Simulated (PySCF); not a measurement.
**C4H8N2OSi: density, localisation and related maps**

```yaml
atoms:
  - { symbol: C, position_ang: [-2.9357, 0.2920, 0.3588] }
  - { symbol: C, position_ang: [-1.5456, -0.0832, -0.0723] }
  - { symbol: O, position_ang: [-1.1769, -0.1623, -1.2301] }
  - { symbol: N, position_ang: [-0.6366, -0.3468, 0.8844] }
  - { symbol: Si, position_ang: [0.8896, -0.8234, 0.1719] }
  - { symbol: C, position_ang: [2.1242, 0.5508, -0.3590] }
  - { symbol: C, position_ang: [2.8061, 0.1205, 0.8995] }
  - { symbol: N, position_ang: [2.1342, -0.8006, 1.4703] }
  - { symbol: H, position_ang: [-2.8999, 1.1601, 1.0138] }
  - { symbol: H, position_ang: [-3.3839, -0.5342, 0.9071] }
  - { symbol: H, position_ang: [-3.5422, 0.5193, -0.5128] }
  - { symbol: H, position_ang: [-0.8676, -0.3133, 1.8632] }
  - { symbol: H, position_ang: [0.7769, -2.0577, -0.5776] }
  - { symbol: H, position_ang: [2.7163, 0.3895, -1.2555] }
  - { symbol: H, position_ang: [1.8014, 1.5894, -0.3436] }
  - { symbol: H, position_ang: [3.7319, 0.5088, 1.3053] }
```

Geometry: GFN2-xTB.

Method: PySCF 2.14.0, PBE0/pcSseg-1, SCF density, gas phase, non-relativistic.

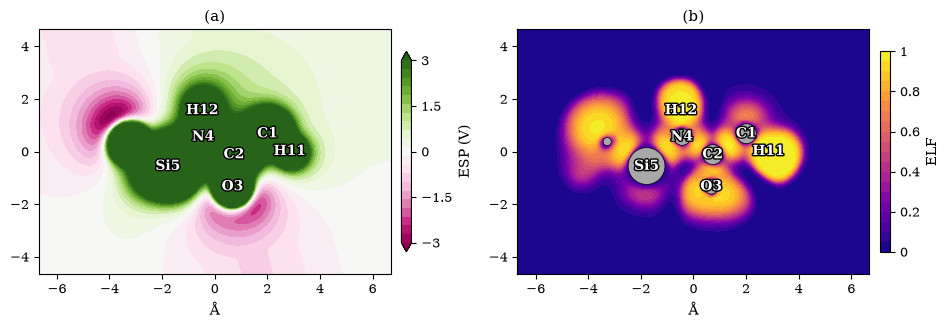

Figure 1. (a) electrostatic potential; (b) electron localisation function on the plane of atoms C2, N4 and H12. Grey discs cover the atomic cores in the ELF map.

### Read the bonding off the picture.

The section cuts through C, O, N, Si and H sites. C–O (1.22 Å): the ELF peaks at about 0.85 between the atoms (a short, multiple covalent bond). C–C (1.50 Å): the ELF peaks at about 0.95 between the atoms (localised, covalent bonding). Si–N (1.75 Å): the ELF peaks at about 0.95 between the atoms: a polar covalent bond. N–H (1.01 Å): the ELF climbs to about 1 towards the hydrogen, as it does in any bond to H (an ordinary covalent bond to hydrogen). C–N (1.35 Å): the ELF peaks at about 0.90 between the atoms: localised, covalent bonding. The ELF also peaks beside O3 and N8, away from the bonds: lone-pair regions. In this plane, outside the dense part of the molecule, the potential is most negative (−3.1 V) near N8, which lies off the plane.

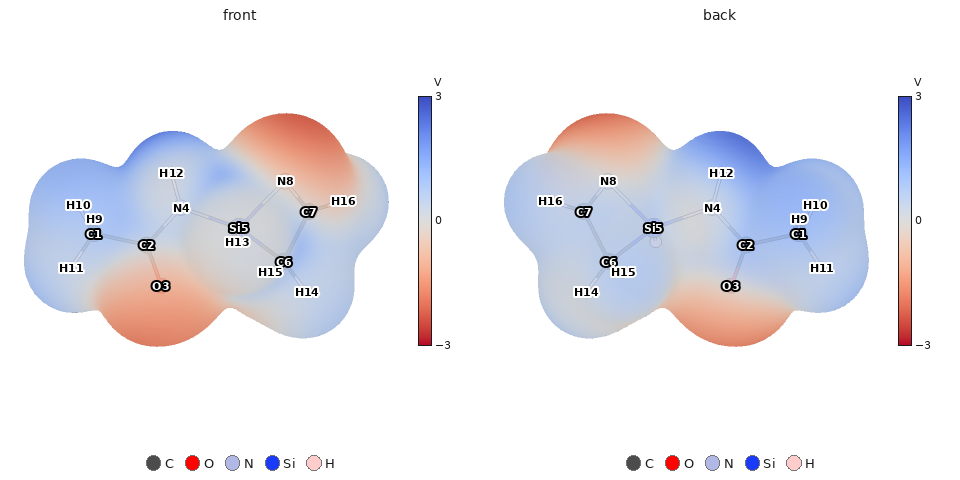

Figure 2. The molecular electrostatic potential painted on the density surface at 0.002 e/bohr³, seen from the front and from behind; the colour scale runs from red (negative) to blue (positive).

### Which sites attract a positive test charge, and which a negative one?

A positive charge is drawn to the negative regions and a negative charge to the positive ones. The most negative region (about −2.1 V, or −48 kcal/mol for a unit charge) lies over N8, the most positive (about +2.3 V, or +53 kcal/mol for a unit charge) over H12. N8 is a likely acceptor of a hydrogen bond.

### What dipole moment does the calculation give?

Its dipole moment is 2.73 D.

The PBE0/pcSseg-1 NMR shielding run behind this (16 atoms in its input) took 32 s (wall time) on one thread of Arm Neoverse V2, with a peak memory of 0.87 GiB. The host was shared with other jobs.
